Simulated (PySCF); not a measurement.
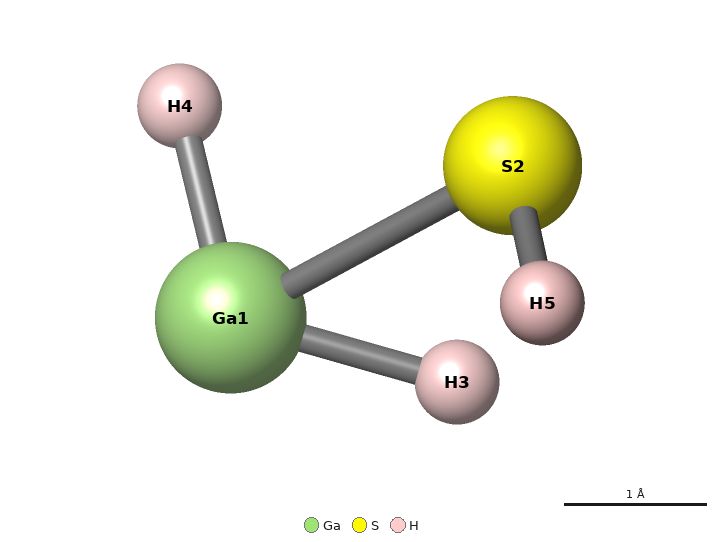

The picture comes from a calculation with PySCF.

The view is orthographic, and the bar gives the scale. Geometry: start.

Write Cartesian coordinates in Å in the frame of the picture: x to the right, y up, z towards the viewer, origin at the mean of the atomic positions.

```xyz
5
GaH3S
Ga  -1.09  -0.44  -0.51
S    0.91   0.63   0.64
H    0.51  -0.90  -0.50
H   -1.45   1.06  -1.15
H    1.12  -0.34   1.52
```

Timing: the PBE0-D4/def2-SVP run behind this (5 atoms in its input) needed 17 s (wall time) on 4 threads of Arm Neoverse V2. The host was shared with other jobs, which can slow a run.
